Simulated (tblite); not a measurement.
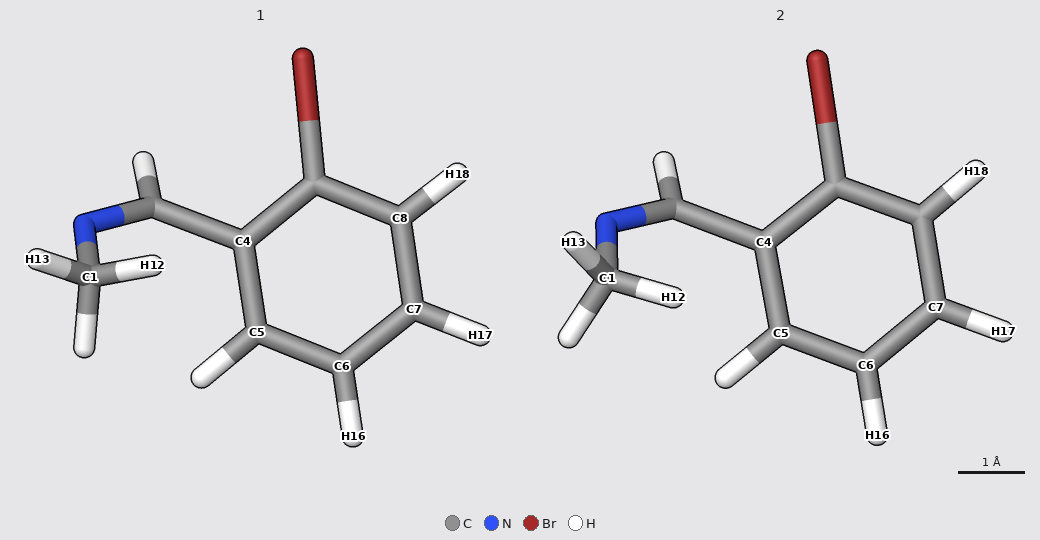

Two geometries of C8H8BrN, drawn at one scale. One is the start of a relaxation, the other its converged end. The picture is a stick view, seen at a tilt.

Computed with tblite, GFN2-xTB geometry optimisation, gas phase. 

Question: Which of the two is the end point?

Answer: Structure 2 is the relaxed one. The atom that moves furthest after the best rigid fit is an H atom (0.56 Å). Largest moves by element: H 0.56 Å, Br 0.10 Å, C 0.07 Å, N 0.05 Å. Near-neighbour distances that change, for instance: C–N 1.452 → 1.429 Å, C–N 1.277 → 1.256 Å, C–C 1.401 → 1.383 Å, C–H 1.104 → 1.088 Å. Among the angles between lasting bonds that change: C–C–Br 123.5° → 119.7°, H–C–H 106.1° → 109.6°, N–C–H 110.0° → 107.0°. Among other motions, torsion angles change about C–N by about 25°. Over 48 geometry steps the energy falls by 0.148 eV.
